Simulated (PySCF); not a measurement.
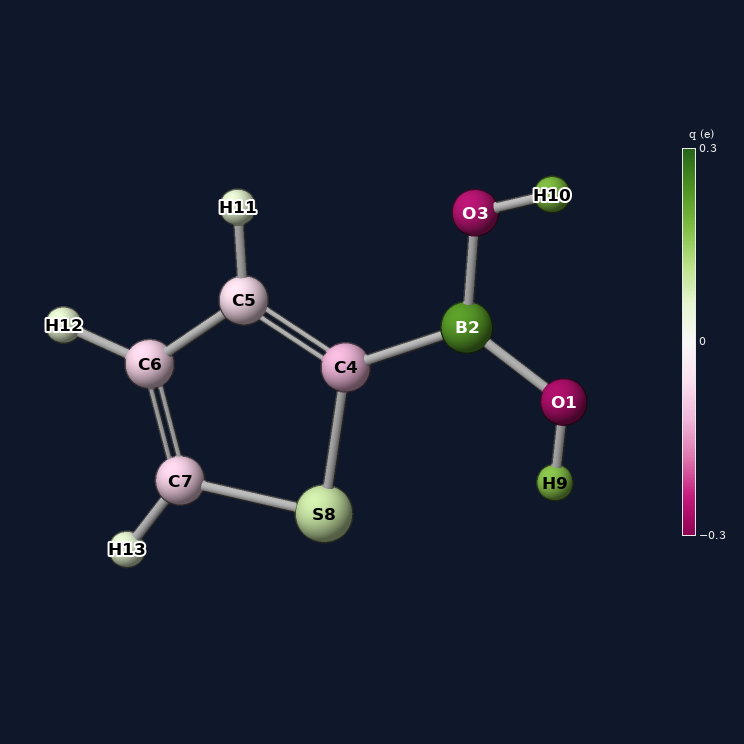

Atoms are coloured by their Hirshfeld charges. Computed geometry: GFN2-xTB optimisation. No frequency run is at hand to confirm it as a minimum. Properties computed with PBE0/pcSseg-1, gas phase (PySCF 2.14.0).

List the Hirshfeld charges.

```
atom  value (e)
  O1      −0.27
  B2       0.22
  O3      −0.25
  C4      −0.12
  C5      −0.06
  C6      −0.07
  C7      −0.08
  S8       0.09
  H9       0.17
 H10       0.18
 H11       0.06
 H12       0.06
 H13       0.06
```

The geometry is semi-empirical. Around B such bond lengths and angles can be off by a tenth of an ångström or more and by several degrees, and values that hang on the shape move with them.

The PBE0/pcSseg-1 NMR shielding run behind this (13 atoms in its input) took 26 s on one thread of Arm Neoverse V1, with a peak memory of 0.74 GiB. The host was shared with other jobs, which can slow a run.
